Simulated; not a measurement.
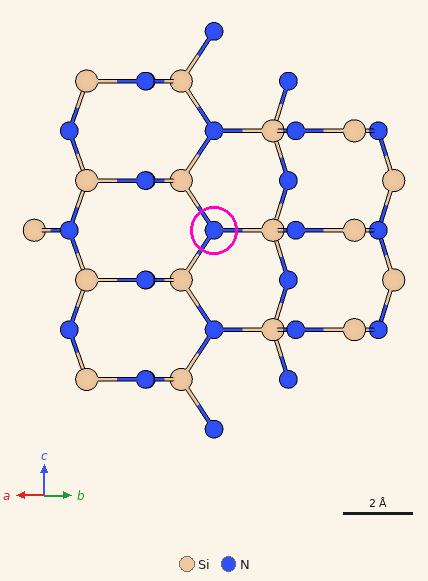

Perfect Si3N4. Style: ball-and-stick. Shown: the atoms within 6.0 Å of one point, in a slice 4.2 Å thick across the line of sight, along [110].

Method: DFT, PBEsol, PAW, plane waves. Set-up: plane-wave cutoff 420 eV; k-point mesh 1 × 1 × 1; mesh shifted by (0.25, 0.25, 0.25); collinear spin. Fermi-Dirac smearing of 0.01 eV. A uniform background neutralises the charged cell. The axes drawn are those of the host's conventional cell.

A nitrogen atom is taken out (a vacancy) at the ringed place, in charge state +3. The supercell has 42 sites, and the atoms are relaxed at the host's cell.

How do the neighbours respond?

Answer. Around the empty N site the host had 3 Si at 1.74 Å; after relaxation the nearest atoms are 2 Si at 2.10 to 2.11 Å. Of the host's atoms, a silicon atom moves furthest from its site, by 0.88 Å. The cell ends without a net magnetic moment.

The relaxed defect, seen from the same direction:

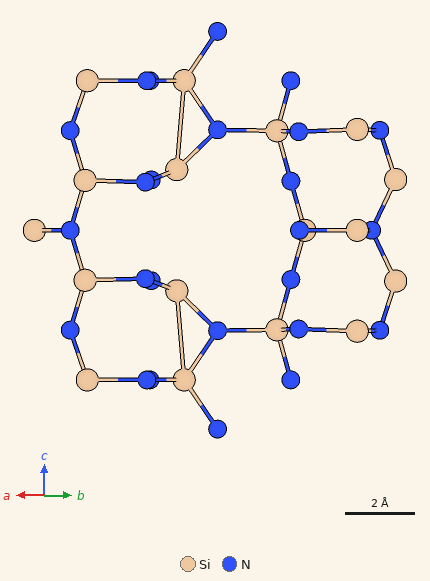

Limits of the set-up: the periodic images lie only 7.6 Å apart, so the values are limited by the cell's size; the cell is charged, on a uniform background, and energies carry no finite-size correction.

Run time: the PBEsol relaxation behind this (41 atoms in its input) needed 11 s of wall time on one NVIDIA GB300 GPU, with 8 threads of Arm Neoverse V2. Command: `dft run in.yaml --threads 8 --pin off --max-ram 118750MiB --runs-dir r --events-out ev --progress --plain --backend cuda --devices 0,`. The machine was shared with other jobs. The program was a development build.
